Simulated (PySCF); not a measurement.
System: C2H10In2O2 ((H2In-mu-OMe)2).

The calculation's input:

```
{"job": {"kind": "uv", "xc": "PBE0", "basis": "def2-SVPD", "ip": true, "nstates": 10}, "charge": 0, "multiplicity": 1}
In     1.314039    -0.510753     1.067556
H      2.032440     1.030455     1.353871
H      1.644774    -2.118103     1.573424
O     -0.836208    -0.230131     1.135057
C     -1.481641     0.682357     1.980947
In    -1.381195    -0.580884    -0.935897
H     -1.921398    -2.204722    -1.065211
H     -1.896269     0.937250    -1.572315
O      0.786804    -0.585615    -1.036359
C      1.518136     0.038668    -2.056668
H     -2.030937     0.163138     2.787263
H     -2.208138     1.305576     1.427877
H     -0.763274     1.375365     2.456719
H      1.933886    -0.702565    -2.762867
H      2.362806     0.624027    -1.650038
H      0.891834     0.742008    -2.636940
```

Launched as:

```sh
OMP_NUM_THREADS=1 python probes_run.py task.json out
```

Geometry: PBE0-D3(BJ)/def2-SVP; core potentials replace the inner electrons of In.

The calculation used PBE0/def2-SVPD, SCF density, gas phase, scalar-relativistic core potentials on the heavy atoms in PySCF.

Predict the electron density and electron localisation function between the atoms.

C–O (1.40 Å): the density is about 2.1 e/Å³ at the midpoint, with its minimum of 1.7 e/Å³ about 0.5 Å from C; the ELF peaks at about 0.90 between the atoms; a shared but strongly polarised pair.
C–H (1.10 Å): the density is about 1.9 e/Å³ at the midpoint; the ELF climbs to about 1 towards the hydrogen, as it does in any bond to H: an ordinary covalent bond to hydrogen.

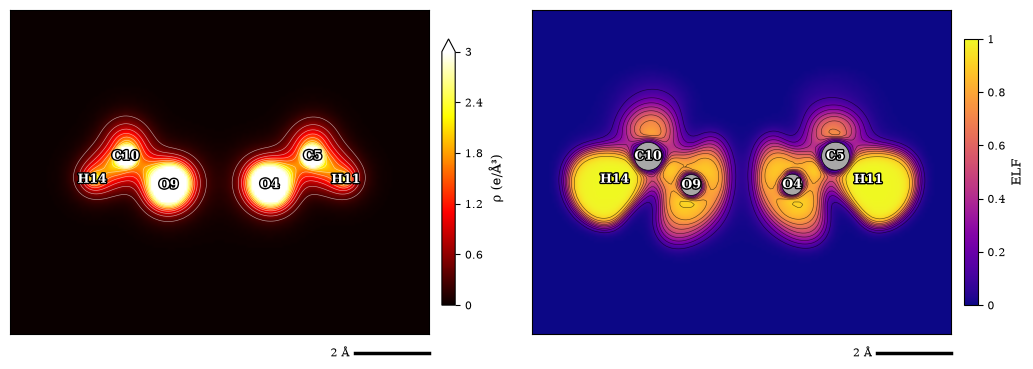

Computed electron density and electron localisation function on the plane of atoms O4, C5 and H11, in this order. Grey discs cover the atomic cores in the ELF map. 

Cost: the TDDFT PBE0/def2-SVPD run behind this (16 atoms in its input) took 4.8 min (wall time) on one thread of Arm Neoverse V1, with a peak memory of 1.1 GiB. The host was shared with other jobs.
